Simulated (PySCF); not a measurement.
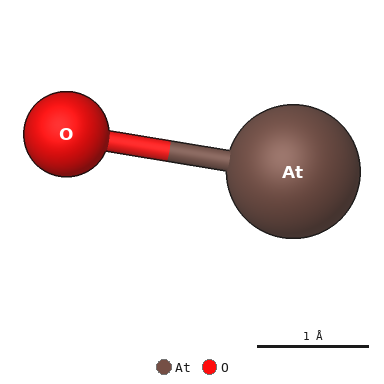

A diatomic species, drawn at its MP2/cc-pVDZ(-PP) (ROHF) bond length. The species is neutral and a spin doublet. Singly occupied orbitals: π↑. Program: PySCF 2.14.0; At cc-pVDZ-PP with ECP60, O cc-pVDZ; scalar-relativistic core potentials.

Give the equilibrium distance, the harmonic wavenumber and the dissociation energy to ground-configuration atoms with MP2/cc-pVDZ(-PP) (ROHF); PBE/cc-pVDZ(-PP) (UKS); SCS-MP2/cc-pVDZ(-PP) (ROHF); TPSS/cc-pVDZ(-PP) (UKS); r2SCAN/cc-pVDZ(-PP) (UKS); wB97X/cc-pVDZ(-PP) (UKS).

The species is AtO.

```json
{"level": "MP2/cc-pVDZ(-PP) (ROHF)", "r_e (Å)": "2.092", "ω_e (cm⁻¹)": "539", "D_e (eV)": "1.17"}
{"level": "PBE/cc-pVDZ(-PP) (UKS)", "r_e (Å)": "2.054", "ω_e (cm⁻¹)": "590", "D_e (eV)": "2.59"}
{"level": "SCS-MP2/cc-pVDZ(-PP) (ROHF)", "r_e (Å)": "2.105", "ω_e (cm⁻¹)": "526", "D_e (eV)": "1.12"}
{"level": "TPSS/cc-pVDZ(-PP) (UKS)", "r_e (Å)": "2.057", "ω_e (cm⁻¹)": "585", "D_e (eV)": "2.29"}
{"level": "r2SCAN/cc-pVDZ(-PP) (UKS)", "r_e (Å)": "2.050", "ω_e (cm⁻¹)": "585", "D_e (eV)": "2.09"}
{"level": "wB97X/cc-pVDZ(-PP) (UKS)", "r_e (Å)": "2.046", "ω_e (cm⁻¹)": "570", "D_e (eV)": "1.70"}
```
